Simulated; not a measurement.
**Te2Mo monolayer (2H): modes against biaxial strain in the plane of the sheet**

Aim: how do the optical modes of Te2Mo monolayer (2H) shift and split under this strain?

Main program and level: unnamed code; DFT PBEsol, scalar-relativistic, plane waves, PAW; PAW set soft_1.

## 1. Starting point

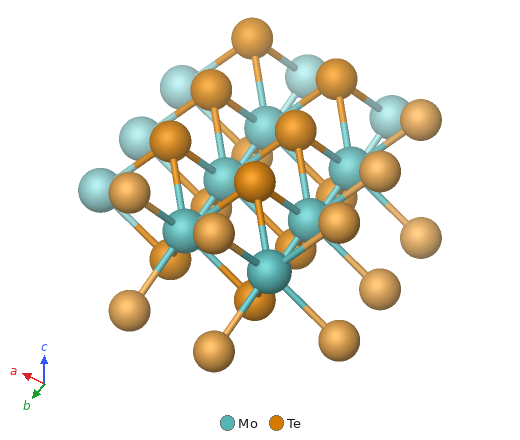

Start, viewed from a free direction; molybdenum teal, tellurium orange. 2×3×1 cells are drawn. Some periodic images of atoms are drawn too.

The cell holds 3 atoms: 1 Mo and 2 Te. Its edges and angles: a = 3.530 Å, b = 3.530 Å, c = 31.000 Å, α = 90.0°, β = 90.0°, γ = 120.0°. Vacuum lies along c. The height across the vacuum is the one that the program set for its solve, not the one typed.

## 2. Relaxation

The cell and atoms are relaxed, since residual forces and stress would shift the frequencies. The program lengthens the typed cell of 20.0 Å along the normal to 31.0 Å, as its cut-off of the electrostatics needs, and moves no atom.

Contents of input.yaml:

```yaml
crystal:
  lattice:
    - [3.53, 0.0, 0.0]
    - [-1.765, 3.05707, 0.0]
    - [0.0, 0.0, 20.0]
  atoms:
    - { symbol: Mo, position: [0.333333, 0.666667, 0.5] }
    - { symbol: Te, position: [0.666667, 0.333333, 0.59] }
    - { symbol: Te, position: [0.666667, 0.333333, 0.41] }
  periodic: [true, true, false]
kpoints:
  mp_grid: { grid: [9, 9, 1] }
hamiltonian:
  xc: pbesol
  pseudopotentials: { kind: paw, paw: { folder: soft_1 }, xc_functional: pbe }
scf:
  occupations: { method: gaussian, width: 0.02 }
output:
  forces: true
  stress: true
  eigenvalues: true
  write_density: true
  write_potential: true
  elf: true
  volumetric_format: npy
relax:
  adjacent_minimum: "off"
  f_tol: 0.005
  max_steps: 80
  cell: { stress_2d_tol: 0.02 }
```

Command:

```
$ dft run input.yaml --threads 4 --pin off --max-ram 16384MiB --backend cpu --events-out ev --progress --plain --runs-dir out
```

Numbers of over 12 decimals in the logs are rounded to 6 here.

Output:

```text
Warning: crystal.periodic: the lattice vector that does not repeat stood 0.000° off the slab's normal, 20.000 Å along it as the deck builds it. The run solves the slab on a vector along the normal, 31.000 Å long, with every atom where it was (on the deck's vector they left 16.40 Å outside them, and the widest stretch free of ions among them is 1.80 Å). A fractional position that the run reports is one of the run's ce [...]
Warning: the atoms were moved onto the symmetric positions of the space group found under crystal.symmetry.tolerance 1.0e-5 (fractional; no operation is sought that the atoms, as they stand in a round, miss by more than twice it, and no atom is moved by as much as it), and the run uses the moved positions. Before a round's move an operation carried an atom to 4.71e-6 Å from where it should land, the largest such dist [...]
crystal.periodic: the lattice vector that does not repeat stood 0.000° off the slab's normal, 20.000 Å along it as the deck builds it. The run solves the slab on a vector along the normal, 31.000 Å long, with every atom where it was (on the deck's vector they left 16.40 Å outside them, and the widest stretch free of ions among them is 1.80 Å). A fractional position that the run reports is one of the run's cell, which [...]
Engine: dft, aarch64-unknown-linux-gnu
Pseudopotentials: kind: paw
Pseudopotential: Mo, paw, valence charge 14, recommended cutoff 420 eV (normal), soft_1/Mo.paw
Pseudopotential: Te, paw, valence charge 16, recommended cutoff 420 eV (normal), soft_1/Te.paw
Functional definition: PBEsol
  exchange = pbesol_x
  correlation = pbesol_c
Crystal: 3 atoms, lattice volume = 334.535 Å³
Basis set: ecut = 420 eV, 6481 PW (Γ), exchange–correlation on 48×48×432 points (8 copies of the dense FFT grid, shifted against one another)
Bands: 28, of which v1, the nominal top of the filled ones, is band 23 counted from 1 (22 counted from 0)
Symmetry: 12 space group operations
Space group: P-6m2 (ITA 187), of the structure as read, at distance tolerance 6.9e-5 Å
k-points: 12 of 81 (time reversal used)
Non-local potential: Mo, projectors of the file, l = 0: 3, l = 1: 2, l = 2: 2, l = 3: 1
Non-local potential: Te, projectors of the file, l = 0: 2, l = 1: 2, l = 2: 2, l = 3: 1
PAW form: soft (Blöchl's): semilocal exchange-correlation on the pseudo side does not see the compensation charge
PAW frozen core: Mo, regenerated for the run's functional, and the local potential with it (the file was generated under x = pbe(κ = 0.804, μ = 0.219515), c = pbe(β = 0.066725))
PAW frozen core: Te, regenerated for the run's functional, and the local potential with it (the file was generated under x = pbe(κ = 0.804, μ = 0.219515), c = pbe(β = 0.066725))
PAW one-centre angular grid: Mo, 590 points (default); XC on 64 Gauss nodes
PAW one-centre angular grid: Te, 590 points (default); XC on 64 Gauss nodes
Initial density: superposition of atomic densities (neutral atoms: chi_scale 0, normalization atom)
Initial wavefunctions: pseudopotential atomic-orbital guess
Functional: x = pbesol(κ = 0.804, μ = 0.123457), c = pbesol(β = 0.046)
SCF iter   1: F=—  HF=-18702.233157 eV  |F-HF|=—  |Δ(HF+E_count)|=         —  Δρ=2.44e-2  dr2=2.73e0  ethr=3.10e-3  ⟨swp⟩=19.5  Hψ=2781  notcnv=0
preconditioner: auto → Resta (q_TF=auto, 1.960 Å⁻¹)  ε∞=2.3  [insulator: Δε(μ)=1.153 eV  Ē_g=7.685 eV  σ=0.020 eV  W_gap=1.00  n_scr=18 (ndim 8)  ℏωp=8.6 eV  f_vac=0.744  D(μ)=0.00/eV (n_scr^D=0)  ε∞_Penn≈2.3  vacuum switching on, ρ_ref=4.3e-3 e/Å³]
SCF iter   2: F=—  HF=-18701.813156 eV  |F-HF|=—  |Δ(HF+E_count)|=   4.20e-1  Δρ=1.52e-2  dr2=2.78e0  ethr=3.10e-3  ⟨swp⟩=4.0  Hψ=916  notcnv=0  defer=12
SCF iter   3: F=—  HF=-18701.562690 eV  |F-HF|=—  |Δ(HF+E_count)|=   2.50e-1  Δρ=1.00e-2  dr2=6.04e-1  ethr=3.10e-3  ⟨swp⟩=3.9  Hψ=610  notcnv=0  defer=12
SCF iter   4: F=—  HF=-18701.486495 eV  |F-HF|=—  |Δ(HF+E_count)|=   7.62e-2  Δρ=4.13e-3  dr2=7.40e-2  ethr=1.31e-3  ⟨swp⟩=2.8  Hψ=581  notcnv=0  defer=12
SCF iter   5: F=—  HF=-18701.474554 eV  |F-HF|=—  |Δ(HF+E_count)|=   1.19e-2  Δρ=6.92e-4  dr2=1.64e-3  ethr=1.61e-4  ⟨swp⟩=3.2  Hψ=576  notcnv=0  defer=12
SCF iter   6: F=—  HF=-18701.474544 eV  |F-HF|=—  |Δ(HF+E_count)|=   1.04e-5  Δρ=1.71e-4  dr2=1.19e-4  ethr=3.56e-6  ⟨swp⟩=3.3  Hψ=710  notcnv=0  defer=12
SCF iter   7: F=—  HF=-18701.474550 eV  |F-HF|=—  |Δ(HF+E_count)|=   6.41e-6  Δρ=3.25e-5  dr2=2.47e-6  ethr=2.58e-7  ⟨swp⟩=3.4  Hψ=621  notcnv=0  defer=12
SCF iter   8: F=—  HF=-18701.474642 eV  |F-HF|=—  |Δ(HF+E_count)|=   9.22e-5  Δρ=4.89e-6  dr2=1.77e-7  ethr=5.38e-9  ⟨swp⟩=3.3  Hψ=719  notcnv=0  defer=12
iter 9 did not close the SCF: its close was put off until two iterations running show no level that it waits for move by more than its bar (scf_convergence_deferred on its scf_iter line)
SCF iter   9: F=-18701.474642 eV  HF=-18701.474642 eV  |F-HF|=1.00e-8  |Δ(HF+E_count)|=   2.04e-7  Δρ=1.37e-6  dr2=8.42e-9  ethr=2.17e-10  ⟨swp⟩=28.0  Hψ=3620  notcnv=0
iter 10 did not close the SCF: its close was put off until two iterations running show no level that it waits for move by more than its bar (scf_convergence_deferred on its scf_iter line)
SCF iter  10: F=-18701.474642 eV  HF=-18701.474642 eV  |F-HF|=3.13e-10  |Δ(HF+E_count)|=   1.16e-8  Δρ=3.09e-7  dr2=3.49e-10  ethr=1.83e-11  ⟨swp⟩=10.2  Hψ=2397  notcnv=0
SCF iter  11: F=-18701.474642 eV  HF=-18701.474642 eV  |F-HF|=7.28e-11  |Δ(HF+E_count)|=  4.91e-10  Δρ=6.51e-8  dr2=1.36e-11  ethr=1.00e-12  ⟨swp⟩=8.5  Hψ=2216  notcnv=0
SCF 1 converged in 11 iterations: F = -18701.474642 eV  dr2 = 1.36e-11
  greatest PAW one-centre occupation: 0.998 electrons in one spin orbital (limit 2), on the Mo atom at site 0 (counted from 0), in its partial waves of l = 0
relax step   1: F+E_penalty+E_count = -18701.47464249 eV  Δ(F+E_penalty+E_count) = +0.000e0 eV  max|allowed force component| = 1.591e-1 eV/Å  Δτ_max = 0.0000 Å  P = -1.498 N/m  Ω = 334.535 Å³  fix = [c, alpha, beta]  reactions: c -0.000 N/m  (11 SCF iters, dr2 threshold 1.00e-7 eV, accepted)
Crystal: 3 atoms, lattice volume = 325.737 Å³
Basis set: ecut = 420 eV, 6361 PW (Γ), exchange–correlation on 48×48×432 points (8 copies of the dense FFT grid, shifted against one another)
Initial density: handed on by an earlier stage of this run
Initial wavefunctions: those handed on with the density
iter 1 solved again at ethr=4.64e-5 eV; its pass at ethr=3.10e-3 eV (dr2=2.14e-2 eV) is discarded
SCF iter   1: F=—  HF=-18701.478226 eV  |F-HF|=—  |Δ(HF+E_count)|=         —  Δρ=1.36e-3  dr2=2.21e-2  ethr=4.64e-5  ⟨swp⟩=3.2  Hψ=2666  notcnv=0
[...]
greatest PAW one-centre occupation: 0.999 electrons in one spin orbital (limit 2), on the Mo atom at site 0 (counted from 0), in its partial waves of l = 0
relax step   2: F+E_penalty+E_count = -18701.47580966 eV  Δ(F+E_penalty+E_count) = -1.167e-3 eV  max|allowed force component| = 3.783e-1 eV/Å  Δτ_max = 0.0195 Å  P = +1.033 N/m  Ω = 325.737 Å³  energy of the carried Pulay correction = +4.384e-4 eV  fix = [c, alpha, beta]  reactions: c +0.000 N/m  (8 SCF iters, dr2 threshold 3.00e-7 eV, accepted)
Crystal: 3 atoms, lattice volume = 324.991 Å³
Basis set: ecut = 420 eV, 6337 PW (Γ), exchange–correlation on 48×48×432 points (8 copies of the dense FFT grid, shifted against one another)
iter 1 solved again at ethr=2.03e-5 eV; its pass at ethr=3.10e-3 eV (dr2=9.35e-3 eV) is discarded
SCF iter   1: F=—  HF=-18701.485683 eV  |F-HF|=—  |Δ(HF+E_count)|=         —  Δρ=1.27e-3  dr2=8.66e-3  ethr=2.03e-5  ⟨swp⟩=3.8  Hψ=2399  notcnv=0
preconditioner: auto → Resta (q_TF=auto, 1.970 Å⁻¹)  ε∞=2.4  [insulator: Δε(μ)=1.255 eV  Ē_g=7.388 eV  σ=0.020 eV  W_gap=1.00  n_scr=18 (ndim 8)  ℏωp=8.7 eV  f_vac=0.748  D(μ)=0.00/eV (n_scr^D=0)  ε∞_Penn≈2.4  vacuum switching on, ρ_ref=4.0e-3 e/Å³]
SCF iter   2: F=—  HF=-18701.486194 eV  |F-HF|=—  |Δ(HF+E_count)|=   5.11e-4  Δρ=1.24e-3  dr2=1.68e-2  ethr=1.88e-5  ⟨swp⟩=3.4  Hψ=609  notcnv=0
SCF iter   3: F=—  HF=-18701.484426 eV  |F-HF|=—  |Δ(HF+E_count)|=   1.77e-3  Δρ=4.39e-4  dr2=4.85e-4  ethr=1.88e-5  ⟨swp⟩=3.2  Hψ=570  notcnv=0
SCF iter   4: F=—  HF=-18701.484337 eV  |F-HF|=—  |Δ(HF+E_count)|=   8.89e-5  Δρ=9.57e-5  dr2=1.58e-5  ethr=1.05e-6  ⟨swp⟩=3.4  Hψ=583  notcnv=0
SCF iter   5: F=—  HF=-18701.484414 eV  |F-HF|=—  |Δ(HF+E_count)|=   7.72e-5  Δρ=2.04e-5  dr2=1.75e-6  ethr=3.42e-8  ⟨swp⟩=3.8  Hψ=731  notcnv=0
SCF iter   6: F=-18701.484414 eV  HF=-18701.484414 eV  |F-HF|=4.63e-8  |Δ(HF+E_count)|=   1.86e-7  Δρ=5.15e-6  dr2=1.57e-7  ethr=6.52e-10  ⟨swp⟩=20.5  Hψ=3671  notcnv=0
SCF 3 converged in 6 iterations: F = -18701.484414 eV  dr2 = 1.57e-7
relax step   3: F+E_penalty+E_count = -18701.48441427 eV  Δ(F+E_penalty+E_count) = -8.605e-3 eV  max|allowed force component| = 9.458e-2 eV/Å  Δτ_max = 0.0342 Å  P = +0.181 N/m  Ω = 324.991 Å³  energy of the carried Pulay correction = +4.765e-4 eV  fix = [c, alpha, beta]  reactions: c +0.000 N/m  (6 SCF iters, dr2 threshold 3.00e-7 eV, accepted)
[...]
relax step   4: F+E_penalty+E_count = -18701.48571564 eV  Δ(F+E_penalty+E_count) = -1.301e-3 eV  max|allowed force component| = 4.596e-3 eV/Å  Δτ_max = 0.0119 Å  P = -0.084 N/m  Ω = 327.621 Å³  energy of the carried Pulay correction = +3.429e-4 eV  fix = [c, alpha, beta]  reactions: c -0.000 N/m  (6 SCF iters, dr2 threshold 3.00e-7 eV, accepted)
[...]
relax step   5: F+E_penalty+E_count = -18701.48577240 eV  Δ(F+E_penalty+E_count) = -5.677e-5 eV  max|allowed force component| = 4.267e-4 eV/Å  Δτ_max = 0.0006 Å  P = +0.001 N/m  Ω = 327.179 Å³  energy of the carried Pulay correction = +3.652e-4 eV  fix = [c, alpha, beta]  reactions: c +0.000 N/m  (5 SCF iters, dr2 threshold 9.46e-9 eV, accepted)
Initial wavefunctions: pseudopotential atomic-orbital guess (no wavefunctions were taken with the density)
iter 1 solved again at ethr=4.62e-8 eV; its pass at ethr=3.10e-3 eV (dr2=2.12e-5 eV) is discarded
SCF iter   1: F=—  HF=-18701.485326 eV  |F-HF|=—  |Δ(HF+E_count)|=         —  Δρ=1.31e-5  dr2=1.41e-7  ethr=4.62e-8  ⟨swp⟩=7.7  Hψ=4403  notcnv=0
SCF iter   2: F=—  HF=-18701.485408 eV  |F-HF|=—  |Δ(HF+E_count)|=   8.13e-5  Δρ=6.01e-6  dr2=2.50e-8  ethr=3.06e-10  ⟨swp⟩=4.5  Hψ=998  notcnv=0
SCF iter   3: F=—  HF=-18701.485408 eV  |F-HF|=—  |Δ(HF+E_count)|=   2.48e-8  Δρ=2.18e-6  dr2=3.09e-8  ethr=5.44e-11  ⟨swp⟩=3.8  Hψ=717  notcnv=0
SCF iter   4: F=—  HF=-18701.485408 eV  |F-HF|=—  |Δ(HF+E_count)|=  7.06e-10  Δρ=1.26e-6  dr2=1.03e-8  ethr=5.44e-11  ⟨swp⟩=3.0  Hψ=481  notcnv=0
SCF iter   5: F=—  HF=-18701.485408 eV  |F-HF|=—  |Δ(HF+E_count)|=  4.62e-10  Δρ=4.07e-7  dr2=2.82e-10  ethr=2.23e-11  ⟨swp⟩=2.5  Hψ=462  notcnv=0
SCF iter   6: F=—  HF=-18701.485408 eV  |F-HF|=—  |Δ(HF+E_count)|=  1.38e-10  Δρ=1.13e-7  dr2=6.32e-11  ethr=1.00e-12  ⟨swp⟩=3.2  Hψ=567  notcnv=0
SCF iter   7: F=—  HF=-18701.485408 eV  |F-HF|=—  |Δ(HF+E_count)|=    0.00e0  Δρ=2.39e-8  dr2=3.06e-12  ethr=1.00e-12  ⟨swp⟩=1.8  Hψ=397  notcnv=0
SCF iter   8: F=-18701.485408 eV  HF=-18701.485408 eV  |F-HF|=3.27e-11  |Δ(HF+E_count)|=  2.18e-11  Δρ=9.83e-9  dr2=7.89e-13  ethr=1.00e-12  ⟨swp⟩=11.8  Hψ=2251  notcnv=0
SCF 6 converged in 8 iterations: F = -18701.485408 eV  dr2 = 7.89e-13
relax step   6: F+E_penalty+E_count = -18701.48540760 eV  Δ(F+E_penalty+E_count) = +3.648e-4 eV  max|allowed force component| = 5.625e-4 eV/Å  Δτ_max = 0.0000 Å  P = +0.001 N/m  Ω = 327.179 Å³  fix = [c, alpha, beta]  reactions: c +0.000 N/m  stress off target by 1.05e-3 N/m on what of the cell is left free  SCF on the basis re-selected at this cell (its energy is not comparable with the rows above)  (8 SCF iters)
basis re-selected at this cell: Δ(F+E_penalty+E_count) = +3.648e-4 eV, ΔP = -0.000 N/m vs the last step (what re-selecting the basis moved, of the pressure what is left beyond the Pulay correction that the steps carried, after the strain that the cell walked since its last selection, with what the two solves' SCF thresholds leave and, on support functions, any second-order correction that the steps lacked; it is no m [...]
SCF converged after 8 iterations
Free energy (F): -18701.485408 eV
Harris-Foulkes:  -18701.485408 eV  (|F-HF|=3.27e-11)
Internal energy: -18701.485408 eV  (E = F + TS)
E sigma→0 (E₀):  -18701.485408 eV
Fermi energy:    -4.324562 eV
--- Per-component energies (eV) ---
  E_band       = -1362.031544
  E_kinetic    = 769.490695
  E_local      = -111312.916747  (includes V_loc(G=0)·N_el)
  E_nonlocal   = 289.357426
  E_hartree    = 55136.018533
  E_xc         = -418.594375
  E_vxc        = -423.495773  (∫ρ·V_xc dr)
  E_paw        = -12343.532659  (= ΣΔE_a)
  E_vpaw       = -956.504564  (= ΣTr[D̂ρ^β])
  E_aug_tail   = 0.000224  (compensation charges beyond the density's cutoff)
  E_ewald      = 49177.732573
  E_core_change = 0.958922  (= ΣΔE_core)
  E_smearing   = -0.000000  (= −TS)
  E_closure    = 0.000000  (closes the sum)
  Σ components = -18701.485408   (vs F -18701.485408, Δ=0.00e0)
--- Forces (eV/Å), atoms counted from 1 ---
  atom   1  Mo     0.00000000    -0.00000000    -0.00000000
  atom   2  Te     0.00000000     0.00000000     0.00056248
  atom   3  Te     0.00000000     0.00000000    -0.00056248
  max |Σ_I F_I| component: 6.94e-18 eV/Å
--- 2D stress c σ (N/m, compression-positive) ---
        0.001049      -0.000000      -0.000000
        0.000000       0.001049       0.000000
       -0.000000       0.000000       0.000000
  P = ½ c Tr σ = 0.0010 N/m
--- Band table (eV; the first three rows and the last of 12) ---
  k-point 0: bands = [... 19 lower, -6.5572, -5.7527, -5.7527, -5.4931, -1.6512 (-1.6512°), -1.6512 (-1.6512°), -1.3540, -1.3540, ... 1 higher]
  k-point 1: bands = [... 19 lower, -6.4089, -5.9788, -5.6652, -5.5016, -2.2999, -2.2805, -1.7293 (-1.7293°), -1.5158, ... 1 higher]
  k-point 2: bands = [... 19 lower, -6.4669, -6.0100, -5.9736, -5.6872, -3.2897, -2.6768, -2.4588, -1.2843, ... 1 higher]
  k-point 11: bands = [... 19 lower, -7.9772, -7.8621, -6.6998, -4.9262, -3.7230, -3.0723, -2.2462, -0.6512, ... 1 higher]
  ° read free of the cell's end (the report's vacuum.weakly_bound_levels)
--- Relaxed structure (5 steps of the walk, 5 accepted, 1 SCFs on fresh bases) ---
  F+E_penalty+E_count = -18701.48540760 eV   max|allowed force component| = 5.625e-4 eV/Å   (the final SCF, on the basis selected at the relaxed cell)
  cell:  # Å, volume = 327.1795 Å³
    - [3.490976, 0.0, 0]
    - [-1.745488, 3.023274, 0]
    - [0, 0, 31.0]
  atoms:
    - { symbol: Mo, position: [0.333333, 0.666667, 0.322581] }
    - { symbol: Te, position: [0.666667, 0.333333, 0.380754] }
    - { symbol: Te, position: [0.666667, 0.333333, 0.264408] }
```

Run time: 27 s. Hardware: 4 threads of Arm Neoverse V1, shared host; peak memory 0.63 GiB; 99 s of CPU time.

The steps of the relaxation:

| step | energy less that of the first step (eV) | largest force component (eV/Å) | volume (Å³) |
| --- | --- | --- | --- |
| 1 | 0.0000 | 0.1591 | 334.54 |
| 2 | -0.0012 | 0.3783 | 325.74 |
| 3 | -0.0098 | 0.0946 | 324.99 |
| 4 | -0.0111 | 0.0046 | 327.62 |
| 5 | -0.0111 | 0.0004 | 327.18 |
| 6* | -0.0108 | 0.0006 | 327.18 |

Relaxation steps marked * repeat the geometry before them on a plane-wave basis chosen anew for their cell, so energy and pressure can jump there.

Forces are held to the 12 operations that the run works with; a distortion that breaks them can't arise in this run.

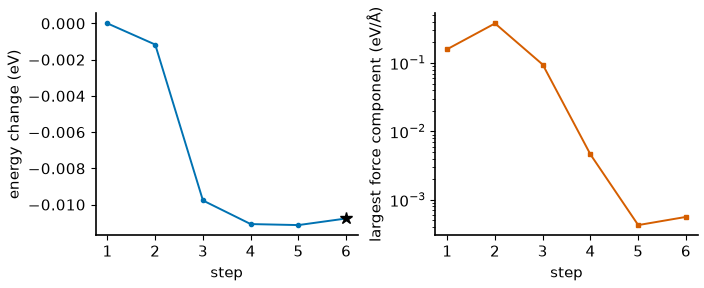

Energy and largest force along the relaxation. Stars mark steps on a basis chosen anew.

```csv
cell as run,before,after,change
a (Å),3.530,3.491,-1.1 %
b (Å),3.530,3.491,-1.1 %
```

The relaxed structure:

```xyz
3
Lattice="3.4910 0.0000 0.0000 -1.7455 3.0233 0.0000 0.0000 0.0000 31.0000" Properties=species:S:1:pos:R:3
Mo    0.0000    2.0155   10.0000
Te    1.7455    1.0078   11.8034
Te    1.7455    1.0078    8.1966
```

This step gave:

| Property | Result |
| --- | --- |
| gap on the k-mesh | 1.203 eV |
| area per atom | 3.518 Å² |

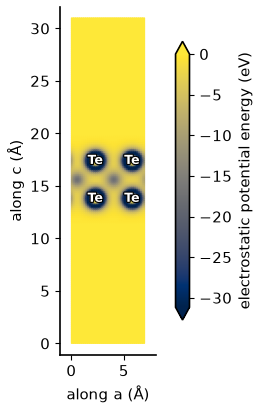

Electrostatic potential energy in the ac plane at fractional y = 0.333, with atoms of Te within 0.2 Å of it. With pseudopotentials it is smooth inside the atoms' cores, unlike the true potential.

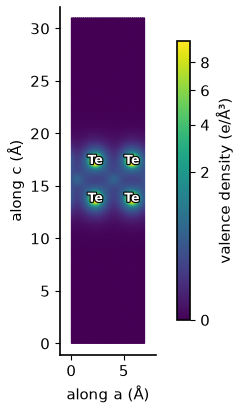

Valence density in the ac plane at fractional y = 0.333, with atoms of Te within 0.2 Å of it. It is the smooth field of the valence electrons, not physical close to the nuclei. The colour scale is stretched toward low values.

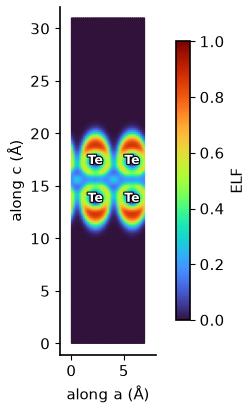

ELF in the ac plane at fractional y = 0.333, with atoms of Te within 0.2 Å of it. It is the smooth field of the valence electrons, not physical close to the nuclei.

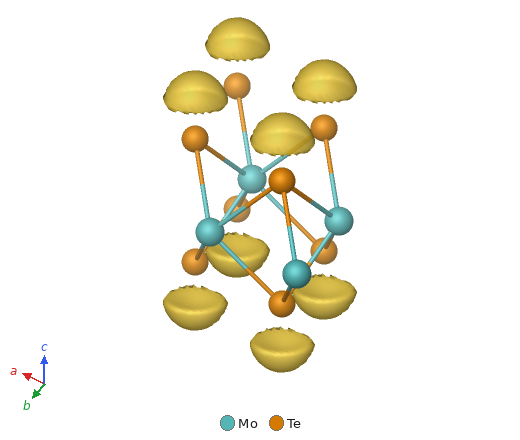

Surface of ELF = 0.78. 2×2×1 cells are drawn.

The relaxation ends with a largest force component of 5.6e-4 eV/Å.

[end of part 1 of 3]

[Logs are printed without paths, hosts, clocks, repeated set-up lines and the standing remarks that a program may print on its own settings, such as how far it seeks lower states.]

[Hosts, paths, dates, database ids (printed as entryN), source tags and the programs' standing remarks are cut or masked in the printed files.]
